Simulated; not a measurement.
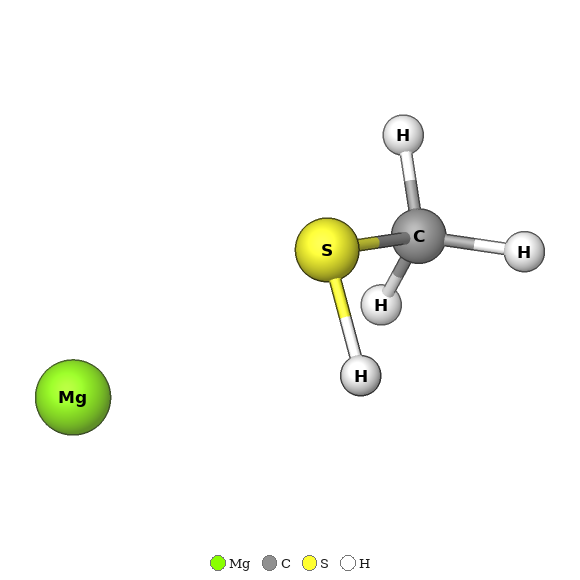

Ball-and-stick drawing of a structure.

Computed geometry: PBE0-D4/def2-TZVP optimisation. No frequency run is at hand to confirm it as a minimum.

> Count the atoms of each element.

CH₄MgS, 7 atoms: 1 carbon, 4 hydrogen, 1 magnesium and 1 sulfur. Judged by distances it falls into 2 fragments: Mg, CH4S.

> Count the bonded pairs by element.

3 C–H, 1 C–S, 1 S–H. Sticks follow a distance rule.

> What is the point group of this geometry?

C1.

The PBE0-D4/def2-TZVP run behind this (7 atoms in its input) took 19 s of wall time on 2 threads of Arm Neoverse V2. The host was shared, and the program was a development build.
